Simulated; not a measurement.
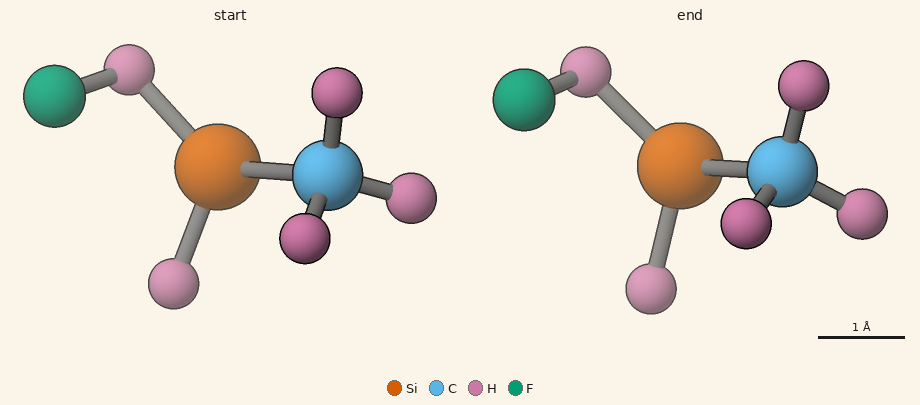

The structure of CH5FSi before (left) and after (right) a constrained relaxation, at one scale.

Style: ball-and-stick. Shown at a tilt.

The reaction that was planned forms Si1–H3, Si1–F4 and breaks H3–F4 (atoms numbered from 1 in input order).

The calculation used an electronic-structure code, RKS PBE0-D4/def2-SVP. Set-up: held fixed: the distance between atoms 1 (Si) and 3 (H), the distance between atoms 1 (Si) and 4 (F), the distance between atoms 3 (H) and 4 (F), counting from 1; force threshold 0.08 eV/Å; at most 120 steps.

**What changed between the two?**

After 6 geometry steps the energy has fallen by 9.56 kJ/mol. Largest force component left free by the constraints: 0.73 eV/Å at the start, 0.011 eV/Å at the end. The largest move after the best rigid fit is that of an H atom, 0.29 Å. Largest moves by element: H 0.29 Å, F 0.26 Å, C 0.08 Å, Si 0.07 Å. Some distances before and after: H–Si 1.465 → 1.505 Å, C–Si 1.901 → 1.873 Å, C–H 1.087 → 1.099 Å. Among the angles between lasting bonds that change: C–Si–H 128.0° → 122.2°, H–Si–H 115.0° → 119.6°. Among other motions, groups turn about C–Si by about 20°. The run took 10 s on 2 threads of Arm Neoverse V1 (shared host).
